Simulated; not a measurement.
**TiPt3: a trial structure relaxed**

Where does TiPt3 go from the start given, BiF3 (D0_3) type (Fm-3m, No. 225)?

Program: an electronic-structure code. Level of theory: DFT PBE, scalar-relativistic, plane waves, PAW. These are calculated values, not measurements.

## Step 1: The starting structure

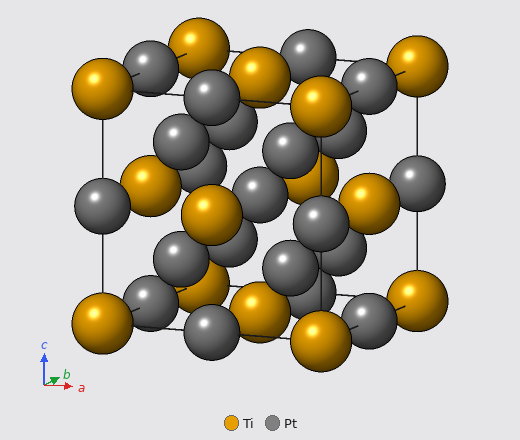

Start, viewed slightly off an axis; titanium amber, platinum grey. Atoms on the faces are drawn again on the opposite ones. The cell drawn here is the conventional one.

As a file:

```cif
data_structure
_symmetry_space_group_name_H-M 'P 1'
_symmetry_Int_Tables_number 1
_cell_length_a 4.5058
_cell_length_b 4.5058
_cell_length_c 4.5058
_cell_angle_alpha 60.000
_cell_angle_beta 60.000
_cell_angle_gamma 60.000
_cell_volume 64.69
loop_
_atom_site_label
_atom_site_type_symbol
_atom_site_fract_x
_atom_site_fract_y
_atom_site_fract_z
_atom_site_occupancy
Ti1 Ti 0.00000 0.00000 0.00000 1
Pt1 Pt 0.50000 0.50000 0.50000 1
Pt2 Pt 0.25000 0.25000 0.25000 1
Pt3 Pt 0.75000 0.75000 0.75000 1
```

## Step 2: Probe: one point at the start

File input.yaml:

```yaml
crystal:
  lattice:
    - [0.0, 3.1860953296, 3.1860953296]
    - [3.1860953296, 0.0, 3.1860953296]
    - [3.1860953296, 3.1860953296, 0.0]
  atoms:
    - { symbol: Ti, position: [0.0, 0.0, 0.0] }
    - { symbol: Pt, position: [0.5, 0.5, 0.5] }
    - { symbol: Pt, position: [0.25, 0.25, 0.25] }
    - { symbol: Pt, position: [0.75, 0.75, 0.75] }
basis:
  ecutwfc: 420
kpoints:
  mp_grid: { grid: [6, 6, 6] }
hamiltonian:
  xc: pbe
scf:
  occupations: { method: gaussian, width: 0.1 }
  lower_state_search: "off"
output:
  forces: true
  stress: true
  eigenvalues: true
```

On the command line:

```console
dft run input.yaml --threads 1 --pin off --max-ram 2560MiB --backend cpu --events-out ev --progress --plain --runs-dir out
```

The program printed (excerpt; [...] marks lines left out):

```text
[...]
SCF converged after 6 iterations
Free energy (F): -40070.983608 eV
[...]
E sigma→0 (E₀):  -40070.976826 eV
Entropy (-TS):   -0.013564 eV (-3.391 meV/atom)
Fermi energy:    19.719661 eV
[...]
--- Forces (eV/Å), atoms counted from 1 ---
  atom   1  Ti    -0.00000000    -0.00000000     0.00000000
  atom   2  Pt     0.00000000    -0.00000000    -0.00000000
  atom   3  Pt     0.00000000     0.00000000    -0.00000000
  atom   4  Pt     0.00000000     0.00000000    -0.00000000
[...]
--- Stress (GPa, compression-positive) ---
       -4.724680      -0.000000       0.000000
       -0.000000      -4.724680       0.000000
        0.000000       0.000000      -4.724680
  P = ⅓ Tr σ = -4.7247 GPa (-47.247 kbar)
--- Band table (eV; the first three rows and the last of 16) ---
[...]
```

It took 2.2 s on 1 thread of Arm Neoverse V1, shared host; peak memory 0.34 GiB.

From the probe: pressure -4.7 GPa, largest force 0.00 eV/Å, gap on this mesh none (metal). Stress or forces are large, so a loose relaxation on a coarse mesh comes first.

## Step 3: Rough relaxation on the coarse mesh

input.yaml: that of step 2 with these lines changed.

```diff
@@ -23 +23,6 @@
   eigenvalues: true
+relax:
+  adjacent_minimum: "off"
+  f_tol: 0.04
+  max_steps: 70
+  cell: { stress_tol: 0.4 }
```

On the command line:

```console
dft run input.yaml --threads 1 --pin off --max-ram 2560MiB --backend cpu --events-out ev --progress --plain --runs-dir out
```

The program printed:

```text
Warning: RAYON_NUM_THREADS=1 ignored (pool sized by the plan → 1); use --threads N
Engine: dft, aarch64-unknown-linux-gnu
Pseudopotentials: kind: paw
Pseudopotential: Ti, paw, valence charge 12, recommended cutoff 420 eV (normal), Ti.paw
Pseudopotential: Pt, paw, valence charge 18, recommended cutoff 420 eV (normal), Pt.paw
Functional definition: PBE
  parameter kappa = 0.804
  parameter beta = 0.06672455060314922
  exchange = pbe_x(kappa = kappa, mu = beta*pi^2/3)
  correlation = pbe_c(beta = beta)
Crystal: 4 atoms, lattice volume = 64.685 Å³
Basis set: ecut = 420 eV, 1243 PW (Γ), exchange–correlation on 64×64×64 points (8 copies of the dense FFT grid, shifted against one another)
Bands: 40, of which v1, the nominal top of the filled ones, is band 33 counted from 1 (32 counted from 0)
Symmetry: 48 space group operations
Space group: Fm-3m (ITA 225), of the structure as read, at distance tolerance 4.0e-5 Å
k-points: 16 of 216
Non-local potential: Ti, projectors of the file, l = 0: 3, l = 1: 2, l = 2: 3, l = 3: 1
Non-local potential: Pt, projectors of the file, l = 0: 3, l = 1: 2, l = 2: 2, l = 3: 1
PAW form: soft (Blöchl's): semilocal exchange-correlation on the pseudo side does not see the compensation charge
PAW one-centre angular grid: Ti, 590 points (default); XC on 64 Gauss nodes
PAW one-centre angular grid: Pt, 590 points (default); XC on 64 Gauss nodes
Initial density: superposition of atomic densities (neutral atoms: chi_scale 0, normalization atom), corrected by the library's trained network
Initial wavefunctions: pseudopotential atomic-orbital guess
Functional: x = pbe(κ = 0.804, μ = 0.2195149727645171), c = pbe(β = 0.06672455060314922)
SCF iter   1: F=—  HF=-40070.987852 eV  |F-HF|=—  |Δ(HF+E_count)|=         —  Δρ=8.15e-3  dr2=7.18e-2  ethr=1.77e-3  ⟨swp⟩=4.6  Hψ=1959  notcnv=0
preconditioner: auto → Kerker (q_TF=auto, 2.737 Å⁻¹)  [metal: Δε(μ)=0.026 eV  Ē_g=5.378 eV  σ=0.100 eV  W_gap=0.15  n_scr=14 (ndim 8)  ℏωp=26.9 eV  f_vac=0.000  D(μ)=2.79/eV (n_scr^D=26)]
SCF iter   2: F=—  HF=-40070.985248 eV  |F-HF|=—  |Δ(HF+E_count)|=   2.60e-3  Δρ=3.92e-3  dr2=1.79e-2  ethr=1.09e-4  ⟨swp⟩=1.0  Hψ=768  notcnv=0
SCF iter   3: F=—  HF=-40070.983651 eV  |F-HF|=—  |Δ(HF+E_count)|=   1.60e-3  Δρ=7.37e-4  dr2=3.38e-4  ethr=2.72e-5  ⟨swp⟩=1.9  Hψ=735  notcnv=0
SCF iter   4: F=—  HF=-40070.983597 eV  |F-HF|=—  |Δ(HF+E_count)|=   5.40e-5  Δρ=1.26e-4  dr2=1.43e-5  ethr=5.12e-7  ⟨swp⟩=2.4  Hψ=1030  notcnv=0
SCF iter   5: F=—  HF=-40070.983608 eV  |F-HF|=—  |Δ(HF+E_count)|=   1.11e-5  Δρ=3.03e-5  dr2=3.38e-7  ethr=2.17e-8  ⟨swp⟩=2.1  Hψ=762  notcnv=0
SCF iter   6: F=-40070.983608 eV  HF=-40070.983608 eV  |F-HF|=1.47e-8  |Δ(HF+E_count)|=   7.80e-8  Δρ=6.26e-6  dr2=2.68e-8  ethr=1.52e-10  ⟨swp⟩=7.0  Hψ=2385  notcnv=0
SCF 1 converged in 6 iterations: F = -40070.983608 eV  dr2 = 2.68e-8
relax step   1: F+E_penalty+E_count = -40070.98360787 eV  Δ(F+E_penalty+E_count) = +0.000e0 eV  max|allowed force component| = 3.238e-17 eV/Å  Δτ_max = 0.0000 Å  P = -4.725 GPa  Ω = 64.685 Å³  (6 SCF iters, dr2 threshold 1.00e-7 eV, accepted)
Crystal: 4 atoms, lattice volume = 60.423 Å³
Initial density: handed on by an earlier stage of this run
Initial wavefunctions: those handed on with the density
iter 1 solved again at ethr=1.03e-3 eV; its pass at ethr=3.10e-3 eV (dr2=6.83e-1 eV) is discarded
SCF iter   1: F=—  HF=-40070.983575 eV  |F-HF|=—  |Δ(HF+E_count)|=         —  Δρ=2.40e-2  dr2=6.85e-1  ethr=1.03e-3  ⟨swp⟩=1.0  Hψ=2601  notcnv=0
preconditioner: auto → Kerker (q_TF=auto, 2.769 Å⁻¹)  [metal: Δε(μ)=0.070 eV  Ē_g=5.694 eV  σ=0.100 eV  W_gap=0.36  n_scr=14 (ndim 8)  ℏωp=27.9 eV  f_vac=0.000  D(μ)=2.97/eV (n_scr^D=26)]
SCF iter   2: F=—  HF=-40070.942005 eV  |F-HF|=—  |Δ(HF+E_count)|=   4.16e-2  Δρ=1.36e-2  dr2=2.35e-1  ethr=1.03e-3  ⟨swp⟩=2.0  Hψ=723  notcnv=0
SCF iter   3: F=—  HF=-40070.919438 eV  |F-HF|=—  |Δ(HF+E_count)|=   2.26e-2  Δρ=1.96e-3  dr2=5.12e-3  ethr=3.56e-4  ⟨swp⟩=2.0  Hψ=686  notcnv=0
SCF iter   4: F=—  HF=-40070.918989 eV  |F-HF|=—  |Δ(HF+E_count)|=   4.49e-4  Δρ=4.16e-4  dr2=6.00e-5  ethr=7.76e-6  ⟨swp⟩=1.8  Hψ=739  notcnv=0
SCF iter   5: F=—  HF=-40070.918994 eV  |F-HF|=—  |Δ(HF+E_count)|=   5.42e-6  Δρ=8.53e-5  dr2=8.74e-6  ethr=9.08e-8  ⟨swp⟩=2.3  Hψ=940  notcnv=0
SCF iter   6: F=—  HF=-40070.918994 eV  |F-HF|=—  |Δ(HF+E_count)|=   6.66e-7  Δρ=2.26e-5  dr2=6.74e-7  ethr=1.32e-8  ⟨swp⟩=1.1  Hψ=640  notcnv=0
SCF iter   7: F=-40070.918994 eV  HF=-40070.918994 eV  |F-HF|=8.91e-9  |Δ(HF+E_count)|=   4.82e-8  Δρ=4.13e-6  dr2=1.35e-8  ethr=6.06e-10  ⟨swp⟩=3.9  Hψ=1885  notcnv=0
SCF 2 converged in 7 iterations: F = -40070.918994 eV  dr2 = 1.35e-8
relax step   2: F+E_penalty+E_count = -40070.91899351 eV  Δ(F+E_penalty+E_count) = +6.461e-2 eV  max|allowed force component| = 1.642e-16 eV/Å  Δτ_max = 0.0000 Å  P = +10.750 GPa  Ω = 60.423 Å³  energy of the carried Pulay correction = +1.560e-3 eV  (7 SCF iters, dr2 threshold 4.00e-7 eV, rejected (line search))
Crystal: 4 atoms, lattice volume = 63.322 Å³
iter 1 solved again at ethr=5.57e-4 eV; its pass at ethr=3.10e-3 eV (dr2=3.68e-1 eV) is discarded
SCF iter   1: F=—  HF=-40071.041822 eV  |F-HF|=—  |Δ(HF+E_count)|=         —  Δρ=1.70e-2  dr2=3.69e-1  ethr=5.57e-4  ⟨swp⟩=1.0  Hψ=2596  notcnv=0
preconditioner: auto → Kerker (q_TF=auto, 2.747 Å⁻¹)  [metal: Δε(μ)=0.049 eV  Ē_g=5.636 eV  σ=0.100 eV  W_gap=0.27  n_scr=14 (ndim 8)  ℏωp=27.2 eV  f_vac=0.000  D(μ)=2.43/eV (n_scr^D=14)]
SCF iter   2: F=—  HF=-40071.017479 eV  |F-HF|=—  |Δ(HF+E_count)|=   2.43e-2  Δρ=9.30e-3  dr2=1.18e-1  ethr=5.57e-4  ⟨swp⟩=2.0  Hψ=701  notcnv=0
SCF iter   3: F=—  HF=-40071.006468 eV  |F-HF|=—  |Δ(HF+E_count)|=   1.10e-2  Δρ=9.61e-4  dr2=6.06e-4  ethr=1.79e-4  ⟨swp⟩=1.4  Hψ=648  notcnv=0
SCF iter   4: F=—  HF=-40071.006478 eV  |F-HF|=—  |Δ(HF+E_count)|=   9.11e-6  Δρ=1.97e-4  dr2=4.53e-5  ethr=9.19e-7  ⟨swp⟩=2.4  Hψ=1085  notcnv=0
SCF iter   5: F=—  HF=-40071.006487 eV  |F-HF|=—  |Δ(HF+E_count)|=   9.78e-6  Δρ=3.78e-5  dr2=5.68e-7  ethr=6.87e-8  ⟨swp⟩=1.0  Hψ=640  notcnv=0
SCF iter   6: F=—  HF=-40071.006483 eV  |F-HF|=—  |Δ(HF+E_count)|=   3.92e-6  Δρ=9.30e-6  dr2=4.16e-8  ethr=8.60e-10  ⟨swp⟩=2.0  Hψ=1107  notcnv=0
SCF iter   7: F=-40071.006483 eV  HF=-40071.006483 eV  |F-HF|=5.97e-10  |Δ(HF+E_count)|=   5.50e-9  Δρ=2.02e-6  dr2=1.48e-9  ethr=3.88e-12  ⟨swp⟩=2.8  Hψ=2500  notcnv=0
SCF 3 converged in 7 iterations: F = -40071.006483 eV  dr2 = 1.48e-9
relax step   3: F+E_penalty+E_count = -40071.00648347 eV  Δ(F+E_penalty+E_count) = -2.288e-2 eV  max|allowed force component| = 1.480e-16 eV/Å  Δτ_max = 0.0000 Å  P = -0.442 GPa  Ω = 63.322 Å³  energy of the carried Pulay correction = +4.877e-4 eV  (7 SCF iters, accepted)
Crystal: 4 atoms, lattice volume = 63.184 Å³
iter 1 solved again at ethr=1.18e-6 eV; its pass at ethr=3.10e-3 eV (dr2=7.81e-4 eV) is discarded
SCF iter   1: F=—  HF=-40071.006777 eV  |F-HF|=—  |Δ(HF+E_count)|=         —  Δρ=7.89e-4  dr2=7.85e-4  ethr=1.18e-6  ⟨swp⟩=1.0  Hψ=1947  notcnv=0
preconditioner: auto → Kerker (q_TF=auto, 2.748 Å⁻¹)  [metal: Δε(μ)=0.089 eV  Ē_g=5.521 eV  σ=0.100 eV  W_gap=0.47  n_scr=14 (ndim 8)  ℏωp=27.2 eV  f_vac=0.000  D(μ)=2.57/eV (n_scr^D=14)]
SCF iter   2: F=—  HF=-40071.006732 eV  |F-HF|=—  |Δ(HF+E_count)|=   4.53e-5  Δρ=4.36e-4  dr2=2.57e-4  ethr=1.18e-6  ⟨swp⟩=1.0  Hψ=640  notcnv=0
SCF iter   3: F=—  HF=-40071.006715 eV  |F-HF|=—  |Δ(HF+E_count)|=   1.73e-5  Δρ=4.93e-5  dr2=2.02e-6  ethr=3.89e-7  ⟨swp⟩=1.0  Hψ=640  notcnv=0
iter 4 did not close the SCF: its close was put off for the readings that it lacked (scf_convergence_deferred on its scf_iter line)
SCF iter   4: F=-40071.006714 eV  HF=-40071.006714 eV  |F-HF|=4.73e-8  |Δ(HF+E_count)|=   9.62e-8  Δρ=1.22e-5  dr2=8.13e-8  ethr=3.06e-9  ⟨swp⟩=2.2  Hψ=1024  notcnv=0
iter 5 did not close the SCF: its close was put off for the readings that it lacked (scf_convergence_deferred on its scf_iter line)
SCF iter   5: F=-40071.006714 eV  HF=-40071.006714 eV  |F-HF|=2.18e-9  |Δ(HF+E_count)|=   5.92e-9  Δρ=3.07e-6  dr2=5.48e-9  ethr=1.23e-10  ⟨swp⟩=2.4  Hψ=1141  notcnv=0
SCF iter   6: F=-40071.006714 eV  HF=-40071.006714 eV  |F-HF|=1.46e-11  |Δ(HF+E_count)|=  2.98e-10  Δρ=5.26e-7  dr2=1.88e-10  ethr=8.31e-12  ⟨swp⟩=1.0  Hψ=1781  notcnv=0
SCF 4 converged in 6 iterations: F = -40071.006714 eV  dr2 = 1.88e-10
relax step   4: F+E_penalty+E_count = -40071.00671448 eV  Δ(F+E_penalty+E_count) = -2.310e-4 eV  max|allowed force component| = 1.180e-16 eV/Å  Δτ_max = 0.0000 Å  P = +0.022 GPa  Ω = 63.184 Å³  energy of the carried Pulay correction = +5.375e-4 eV  (6 SCF iters, dr2 threshold 4.00e-7 eV, accepted)
Basis set: ecut = 420 eV, 1243 PW (Γ), exchange–correlation on 60×60×60 points (8 copies of the dense FFT grid, shifted against one another)
Initial wavefunctions: pseudopotential atomic-orbital guess (no wavefunctions were taken with the density)
iter 1 solved again at ethr=8.62e-9 eV; its pass at ethr=3.10e-3 eV (dr2=5.69e-6 eV) is discarded
SCF iter   1: F=—  HF=-40071.006168 eV  |F-HF|=—  |Δ(HF+E_count)|=         —  Δρ=6.09e-5  dr2=4.03e-7  ethr=8.62e-9  ⟨swp⟩=4.2  Hψ=4150  notcnv=0
preconditioner: auto → Kerker (q_TF=auto, 2.748 Å⁻¹)  [metal: Δε(μ)=0.088 eV  Ē_g=5.527 eV  σ=0.100 eV  W_gap=0.46  n_scr=14 (ndim 8)  ℏωp=27.2 eV  f_vac=0.000  D(μ)=2.59/eV (n_scr^D=14)]
SCF iter   2: F=—  HF=-40071.006160 eV  |F-HF|=—  |Δ(HF+E_count)|=   8.26e-6  Δρ=3.19e-5  dr2=1.05e-7  ethr=6.10e-10  ⟨swp⟩=2.0  Hψ=1165  notcnv=0
iter 3 did not close the SCF: its close was put off for the readings that it lacked (scf_convergence_deferred on its scf_iter line)
SCF iter   3: F=-40071.006160 eV  HF=-40071.006160 eV  |F-HF|=2.69e-10  |Δ(HF+E_count)|=   3.18e-8  Δρ=2.16e-6  dr2=7.90e-10  ethr=1.59e-10  ⟨swp⟩=3.0  Hψ=1152  notcnv=0
iter 4 did not close the SCF: its close was put off for the readings that it lacked (scf_convergence_deferred on its scf_iter line)
SCF iter   4: F=-40071.006160 eV  HF=-40071.006160 eV  |F-HF|=7.28e-12  |Δ(HF+E_count)|=  6.48e-10  Δρ=2.60e-7  dr2=2.19e-11  ethr=1.20e-12  ⟨swp⟩=2.1  Hψ=875  notcnv=0
iter 5 did not close the SCF: its close was put off for the readings that it lacked (scf_convergence_deferred on its scf_iter line)
SCF iter   5: F=-40071.006160 eV  HF=-40071.006160 eV  |F-HF|=7.28e-12  |Δ(HF+E_count)|=  1.46e-11  Δρ=4.34e-8  dr2=9.48e-13  ethr=1.00e-12  ⟨swp⟩=1.0  Hψ=640  notcnv=0
iter 6 did not close the SCF: its close was put off for the readings that it lacked (scf_convergence_deferred on its scf_iter line)
SCF iter   6: F=-40071.006160 eV  HF=-40071.006160 eV  |F-HF|=2.18e-11  |Δ(HF+E_count)|=  2.91e-11  Δρ=9.14e-9  dr2=9.58e-14  ethr=1.00e-12  ⟨swp⟩=1.0  Hψ=640  notcnv=0
SCF iter   7: F=-40071.006160 eV  HF=-40071.006160 eV  |F-HF|=7.28e-12  |Δ(HF+E_count)|=    0.00e0  Δρ=2.73e-9  dr2=8.46e-15  ethr=1.00e-12  ⟨swp⟩=1.0  Hψ=1344  notcnv=0
SCF 5 converged in 7 iterations: F = -40071.006160 eV  dr2 = 8.46e-15
relax step   5: F+E_penalty+E_count = -40071.00616018 eV  Δ(F+E_penalty+E_count) = +5.543e-4 eV  max|allowed force component| = 1.619e-16 eV/Å  Δτ_max = 0.0000 Å  P = +0.030 GPa  Ω = 63.184 Å³  stress off target by 2.95e-2 GPa  SCF on the basis re-selected at this cell (its energy is not comparable with the rows above)  (7 SCF iters)
basis re-selected at this cell: Δ(F+E_penalty+E_count) = +5.543e-4 eV, ΔP = +0.008 GPa vs the last step (what re-selecting the basis moved, of the pressure what is left beyond the Pulay correction that the steps carried, after the strain that the cell walked since its last selection, with what the two solves' SCF thresholds leave and, on support functions, any second-order correction that the steps lacked; it is no measure of the basis error at this ecutwfc). The dense FFT grid was sized anew with the basis: this SCF ran on 30×30×30 points, the steps before it on 32×32×32, so part of this shift can come from that change (see relax.cell in the input reference). This SCF's stress stands 2.95e-2 GPa from its target on what of the cell is left free (relax.cell.stress_tol is 4.00e-1 GPa) and its largest allowed force component is 1.62e-16 eV/Å (relax.f_tol is 4.00e-2 eV/Å): within both
SCF converged after 7 iterations
Free energy (F): -40071.006160 eV
Harris-Foulkes:  -40071.006160 eV  (|F-HF|=7.28e-12)
Internal energy: -40070.993232 eV  (E = F + TS)
E sigma→0 (E₀):  -40070.999696 eV
Entropy (-TS):   -0.012928 eV (-3.232 meV/atom)
Fermi energy:    20.324778 eV
--- Per-component energies (eV) ---
  E_band       = -621.347497
  E_kinetic    = 2186.356695
  E_local      = -5515.377500  (includes V_loc(G=0)·N_el)
  E_nonlocal   = 605.576459
  E_hartree    = 2085.231753
  E_xc         = -884.265421
  E_vxc        = -1032.340011  (∫ρ·V_xc dr)
  E_paw        = -29409.050117  (= ΣΔE_a)
  E_vpaw       = -1036.027349  (= ΣTr[D̂ρ^β])
  E_aug_tail   = 0.000699  (compensation charges beyond the density's cutoff)
  E_ewald      = -9139.465800
  E_smearing   = -0.012928  (= −TS)
  E_closure    = 0.000000  (closes the sum)
  Σ components = -40071.006160   (vs F -40071.006160, Δ=0.00e0)
--- Forces (eV/Å), atoms counted from 1 ---
  atom   1  Ti    -0.00000000     0.00000000     0.00000000
  atom   2  Pt     0.00000000     0.00000000    -0.00000000
  atom   3  Pt     0.00000000    -0.00000000    -0.00000000
  atom   4  Pt    -0.00000000     0.00000000     0.00000000
  max |Σ_I F_I| component: 1.85e-17 eV/Å
--- Stress (GPa, compression-positive) ---
        0.029550       0.000000      -0.000000
        0.000000       0.029550       0.000000
        0.000000       0.000000       0.029550
  P = ⅓ Tr σ = 0.0295 GPa (0.295 kbar)
--- Band table (eV; the first three rows and the last of 16) ---
  k-point 0: bands = ["-77.9708", "-77.9653", "-77.6295", "-37.2428", "-32.2245", "-32.2245", "-32.2245", "-32.2128", "-32.2128", "-32.2128", "-31.8410", "-31.8410", "-31.8410", "-13.4700", "-13.4700", "-13.4700", "11.2147", "14.4917", "14.4917", "15.8919", "15.8919", "15.8919", "16.3512", "16.3512", "16.3512", "17.9771", "17.9771", "17.9771", "19.3154", "19.3154", "19.4190", "19.4190", "21.9332", "21.9332", "21.9332", "22.1086", "22.1086", "24.8565", "27.1188", "28.0154"]
  k-point 1: bands = ["-77.9703", "-77.9656", "-77.6297", "-37.2432", "-32.2397", "-32.2318", "-32.2318", "-32.2079", "-32.2079", "-32.1936", "-31.8449", "-31.8387", "-31.8387", "-13.4714", "-13.4699", "-13.4699", "11.6180", "14.7114", "14.7114", "15.4737", "15.8226", "15.8226", "16.4280", "16.4280", "16.5390", "17.7902", "17.7902", "17.9297", "19.2427", "19.2427", "19.4757", "19.4757", "20.8319", "21.7447", "21.7447", "22.0021", "22.0021", "25.2001", "26.2665", "27.7278"]
  k-point 2: bands = ["-77.9691", "-77.9665", "-77.6301", "-37.2441", "-32.2411", "-32.2411", "-32.2385", "-32.2034", "-32.2034", "-32.1886", "-31.8505", "-31.8339", "-31.8339", "-13.4740", "-13.4696", "-13.4696", "12.7006", "15.2865", "15.2865", "15.2893", "15.7820", "15.7820", "15.8878", "16.4808", "16.4808", "17.2522", "17.2522", "17.6476", "19.1556", "19.1556", "19.5807", "19.5807", "19.6956", "21.3068", "21.3068", "21.8366", "21.8366", "23.6642", "26.1667", "27.7923"]
  k-point 15: bands = ["-77.9679", "-77.9672", "-77.6305", "-37.2450", "-32.2808", "-32.2578", "-32.2322", "-32.2041", "-32.1724", "-32.1700", "-31.8601", "-31.8335", "-31.8227", "-13.4749", "-13.4703", "-13.4684", "14.2457", "14.3383", "14.5404", "15.1675", "15.8930", "15.9955", "16.4083", "16.8518", "16.9743", "17.4298", "17.7474", "18.2159", "18.9998", "19.0190", "19.5312", "19.6479", "19.9804", "20.3833", "20.5686", "21.6604", "22.1875", "22.2019", "22.3129", "22.4578"]
--- Relaxed structure (4 steps of the walk, 3 accepted, 1 SCFs on fresh bases) ---
  F+E_penalty+E_count = -40071.00616018 eV   max|allowed force component| = 1.619e-16 eV/Å   (the final SCF, on the basis selected at the relaxed cell)
  cell:  # Å, volume = 63.1841 Å³
    - [2.0699948883638332e-34, 3.1612532647156497, 3.1612532647156497]
    - [3.1612532647156497, -3.694144723849302e-34, 3.1612532647156497]
    - [3.1612532647156497, 3.1612532647156497, -1.8629953995274498e-34]
  atoms:
    - { symbol: Ti, position: [-2.0990518177991517e-35, 3.263934570212648e-35, 1.324758974767545e-35] }
    - { symbol: Pt, position: [0.5, 0.5, 0.5] }
    - { symbol: Pt, position: [0.25, 0.25, 0.25] }
    - { symbol: Pt, position: [0.7499999999999999, 0.7499999999999999, 0.7499999999999999] }
```

Run time: 12 s. Hardware: 1 thread of Arm Neoverse V1, shared host; peak memory 0.36 GiB.

Relaxation path:

| step | energy from step 1 (eV/cell) | largest force component (eV/Å) | pressure (GPa) | volume (Å³) |
| --- | --- | --- | --- | --- |
| 1 | 0.0000 | 0.0000 | -4.72 | 64.69 |
| 2 | 0.0646 | 0.0000 | 10.75 | 60.42 |
| 3 | -0.0229 | 0.0000 | -0.44 | 63.32 |
| 4 | -0.0231 | 0.0000 | 0.02 | 63.18 |
| 5 | -0.0226 | 0.0000 | 0.03 | 63.18 |

Step 1 is the start. Step 5 repeats the geometry before it on a plane-wave basis chosen anew for that cell, so its energy need not be comparable with the rows above. Step 2 was tried and not accepted.

Lengths and angles in the start's conventional setting:

|  | before | after | change |
| --- | --- | --- | --- |
| a (Å) | 6.372 | 6.323 | -0.8 % |
| b (Å) | 6.372 | 6.323 | -0.8 % |
| c (Å) | 6.372 | 6.323 | -0.8 % |
| volume (Å³/atom) | 16.17 | 15.80 | -2.3 % |
| shortest distance (Å) | 2.759 | 2.738 | -0.8 % |
| space group (0.01 Å) | Fm-3m | Fm-3m | same |

Forces and stress were held to the start's 48 operations: a distortion of lower symmetry was not tested.

(Part 1 of 2 ends here.)
